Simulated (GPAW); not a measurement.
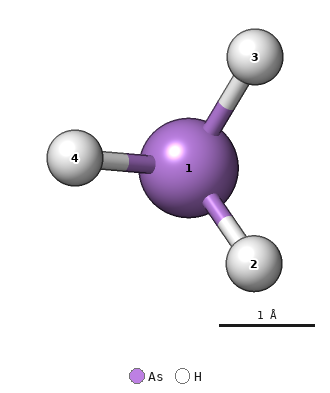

**Figure 1.** The input geometry (ball-and-stick view, seen on its broad side; atoms are numbered from 1 in the order of the input). Bond lengths as drawn: As–H 1.52 Å.

## Property calculation of AsH$_{3}$

System: AsH$_{3}$, SMILES [AsH3].
Method: SVWN5/szp(dzp), scalar-relativistic datasets (GPAW 26.7.0).

The geometry comes from this level: PBE0-D4/def2-TZVP.

**The input (sp.py)**
```python
import numpy as np
from ase import Atoms
from ase.units import Bohr, Debye
from gpaw import GPAW, setup_paths
from gpaw.atom.configurations import parameters
from gpaw.atom.generator import Generator

positions_bohr = np.array(
              [[ -0.407803,   0.921430,  -0.653845],
               [  0.661215,   1.191094,   2.001976],
               [ -2.018228,  -1.333202,   0.115462],
               [  1.764815,  -0.779512,  -1.463593]])
system = Atoms(["As", "H", "H", "H"], positions=positions_bohr * Bohr)
system.center(vacuum=5.0)

for symbol in ["As", "H"]:
    Generator(symbol, xcname="LDA_X+LDA_C_VWN", scalarrel=True, nofiles=True, txt=None).run(**parameters[symbol])
setup_paths.insert(0, ".")

calc = GPAW(mode="lcao",
            basis="szp(dzp)",
            xc="LDA_X+LDA_C_VWN",
            maxiter=80,
            nbands=-5,
            h=0.2,
            txt="mol.txt")
system.calc = calc

energy = system.get_potential_energy()
print(f"Energy = {energy:.5f} eV")
forces = system.get_forces()
print("Forces (eV/Ang)")
for symbol, f in zip(system.symbols, forces):
    print(f'{symbol:2} {f[0]:9.4f} {f[1]:9.4f} {f[2]:9.4f}')
dipole = system.get_dipole_moment() / Debye
print(f"Dipole                  {np.linalg.norm(dipole):.3f} D")
homo, lumo = calc.get_homo_lumo()
print(f"HOMO: {homo:.3f} eV")
print(f"LUMO: {lumo:.3f} eV")
print(f"Gap = {lumo - homo:.3f} eV")

nsc = {}
for xc in ["LDA", "GGA_XC_B97_D", "PBE", "PW91", "PBEsol", "AM05"]:
    nsc[xc] = energy + calc.get_xc_difference(xc)
    print(f'{xc:32} {nsc[xc]:12.4f} eV')
```

Launched with:
```bash
python3 sp.py
```

**The program's output**
```
Energy = -13.29858 eV
Forces (eV/Ang)
As   -1.0010    2.2577   -1.6050
H     0.5704   -0.0687    1.3510
H    -0.6595   -1.2274    0.4910
H     1.0837   -0.9644   -0.2417
Dipole                  0.058 D
HOMO: -7.497 eV
LUMO: -0.069 eV
Gap = 7.429 eV
LDA                                  -12.9267 eV
GGA_XC_B97_D                        -135.3149 eV
PBE                                  -96.1406 eV
PW91                                -106.0154 eV
PBEsol                               -52.4127 eV
AM05                                 -17.4131 eV
```

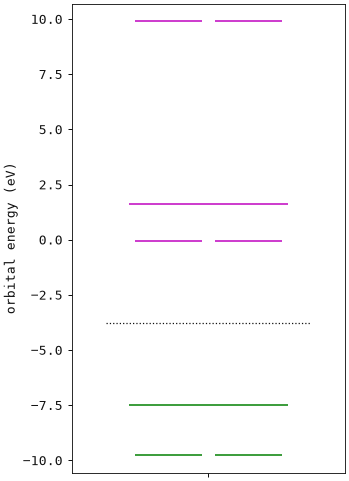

**Figure 2.** Orbital energies near the frontier; the dotted line parts filled from empty levels, and levels within 0.02 eV of each other stand side by side. Highest filled −7.50 eV, lowest empty −0.07 eV, 7.43 eV apart.

**Summary**

```json
{"quantity": "outcome", "value": "converged"}
{"quantity": "energy relative to the program's reference atoms", "value": "−13.2986 eV"}
{"quantity": "basis functions", "value": "21"}
{"quantity": "largest force", "value": "2.945 eV/Å"}
{"quantity": "HOMO", "value": "−7.50 eV"}
{"quantity": "LUMO", "value": "−0.07 eV"}
{"quantity": "dipole moment", "value": "0.06 D"}
{"quantity": "hardware", "value": "1 thread of AMD EPYC (Zen 5), 16 GiB of memory available, shared host"}
{"quantity": "wall time", "value": "5.5 s"}
{"quantity": "peak memory", "value": "0.49 GiB"}
```

**Notes**

Settings noted for this run: nbands set to -5. Further notes kept with the run: datasets made with stock radii, not tested.
